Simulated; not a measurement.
# Calculations on BNH$_{4}$O$_{2}$

**1. Relaxation**

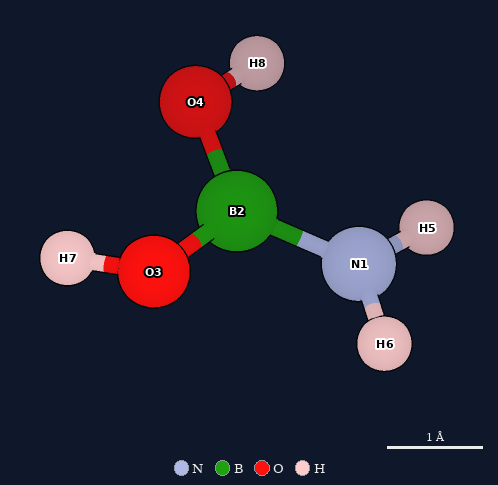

BNH4O2, before the constrained relaxation. Style: ball-and-stick. Shown at a tilt.

Method: RKS PBE0-D4/def2-TZVP.

Input file:
```yaml
crystal:
  periodic: [false, false, false]
  atoms:
    - {symbol: N, position_ang: [-0.648555, 0.946973, 0.045105]}
    - {symbol: B, position_ang: [0.242658, -0.143432, -0.047959]}
    - {symbol: O, position_ang: [1.544764, 0.109468, -0.395023]}
    - {symbol: O, position_ang: [-0.115953, -1.452990, 0.190292]}
    - {symbol: H, position_ang: [-1.617692, 0.874287, 0.288798]}
    - {symbol: H, position_ang: [-0.338341, 1.883743, -0.137729]}
    - {symbol: H, position_ang: [1.933059, -0.635511, -0.857600]}
    - {symbol: H, position_ang: [-1.034597, -1.576458, 0.429414]}
basis:
  gaussian: {orbitals: def2-TZVP}
hamiltonian: {xc: pbe0, dispersion: d4}
relax: {f_tol: 0.005, max_steps: 200, constraints: [{sites: [0, 1, 2, 6]}]}
```

> Predict the outcome.

Over 5 accepted moves (6 points after the start) the energy falls by 1.23 kJ/mol. The largest force component goes from 0.084 to 0.0047 eV/Å. The line search rejected the trial step at point 3 of the run, counted from 0. H5 moves most after the best rigid fit: 0.13 Å. Largest moves by element: H 0.13 Å, N 0.06 Å, O 0.02 Å, B 0.01 Å. The run took about 40 core-seconds on a shared host.

History of the run:

```tsv
step	E − E(0), kJ/mol	largest force component, eV/Å	note
0	0.00	0.0841	
1	-0.68	0.0492	
2	-1.00	0.1580	
3	-0.88	0.2906	rejected
4	-1.19	0.0408	
5	-1.23	0.0106	
6	-1.23	0.0047
```

Final geometry:

```xyz
8

N    -0.6695    0.9361   -0.0059
B     0.2428   -0.1402   -0.0391
O     1.5406    0.1189   -0.3978
O    -0.1105   -1.4488    0.2098
H    -1.5794    0.8940    0.4140
H    -0.3551    1.8698   -0.2005
H     1.9442   -0.6422   -0.8191
H    -1.0478   -1.5817    0.3540
```

The end point in the same view:

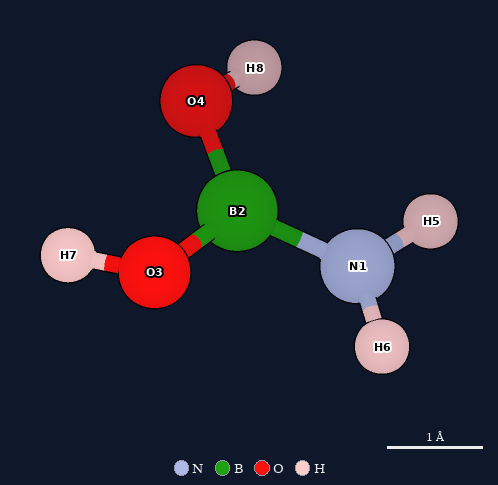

**2. Relaxation**

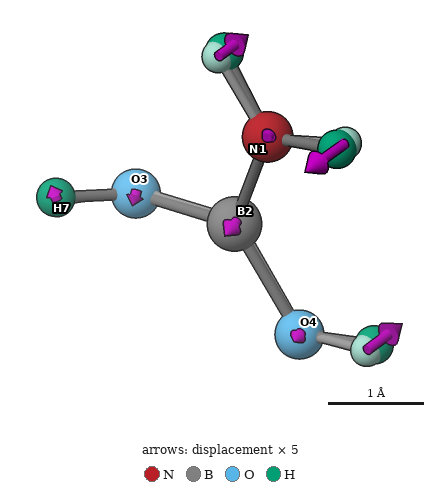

A constrained relaxation of BNH$_{4}$O$_{2}$. The starting structure is drawn faded, the final one solid; purple arrows show the displacements, magnified 5 times. The two geometries are superimposed by the best rigid fit.

Style: ball-and-stick. Shown at a tilt.

Computed with RKS PBE0-D4/def2-TZVP.

Input file:
```yaml
crystal:
  periodic: [false, false, false]
  atoms:
    - {symbol: N, position_ang: [-0.648555, 0.946973, 0.045105]}
    - {symbol: B, position_ang: [0.242658, -0.143432, -0.047959]}
    - {symbol: O, position_ang: [1.544764, 0.109468, -0.395023]}
    - {symbol: O, position_ang: [-0.143829, -1.449793, 0.140812]}
    - {symbol: H, position_ang: [-1.575500, 0.901685, 0.428099]}
    - {symbol: H, position_ang: [-0.305768, 1.882839, -0.078180]}
    - {symbol: H, position_ang: [1.615897, 0.369047, -1.315514]}
    - {symbol: H, position_ang: [-1.076200, -1.558605, 0.333056]}
basis:
  gaussian: {orbitals: def2-TZVP}
hamiltonian: {xc: pbe0, dispersion: d4}
relax: {f_tol: 0.005, max_steps: 200, constraints: [{sites: [0, 1, 2, 6]}]}
```

What did the optimiser do to the structure, and how much energy did it gain?

Answer. Over 6 geometry steps the energy falls by 0.63 kcal/mol. Largest force component: 0.12 eV/Å at the start, 0.0012 eV/Å at the end. The atom that moves furthest after the best rigid fit is H5 (0.14 Å). Largest moves by element: H 0.14 Å, B 0.05 Å, O 0.04 Å, N 0.03 Å. Near-neighbour distances that change, for instance: B2–O4 1.375 → 1.371 Å.

**3. Scan**

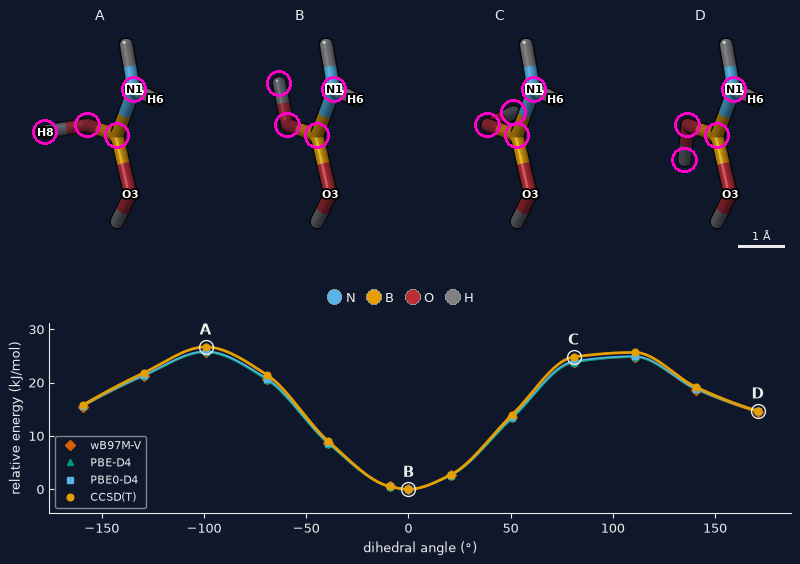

Energy scan for BNH4O2, in which one N–B–O–H dihedral angle is varied, with the rest of the molecule carried along rigidly. The lettered frames are marked on the plot, at the values of CCSD(T). Style: stick. Shown almost along the central bond, with a slight tilt. The ringed atoms are those of the scanned coordinate.

Levels of theory: CCSD(T), PBE0-D4, PBE-D4, wB97M-V (def2-TZVPP), on geometries moved rigidly from the minimum at PBE0-D4/def2-TZVP. Coupled cluster with a frozen core. Energies are counted from the PBE0-D4/def2-TZVP minimum geometry at the same level.

> Describe the profile.

With CCSD(T): of the computed points the lowest is at the dihedral 0.0°, 0.0 kJ/mol. Local maxima lie at −99.2° (26.7 kJ/mol), 110.8° (25.7 kJ/mol). The highest point, at −99.2°, lies 26.7 kJ/mol above the lowest and gives an upper estimate of the barrier to rotation, since the rotor is rigid. At −99.2° the levels give PBE-D4 25.7 kJ/mol, wB97M-V 25.7 kJ/mol, PBE0-D4 25.9 kJ/mol, CCSD(T) 26.7 kJ/mol. Closest to CCSD(T) there is PBE0-D4.
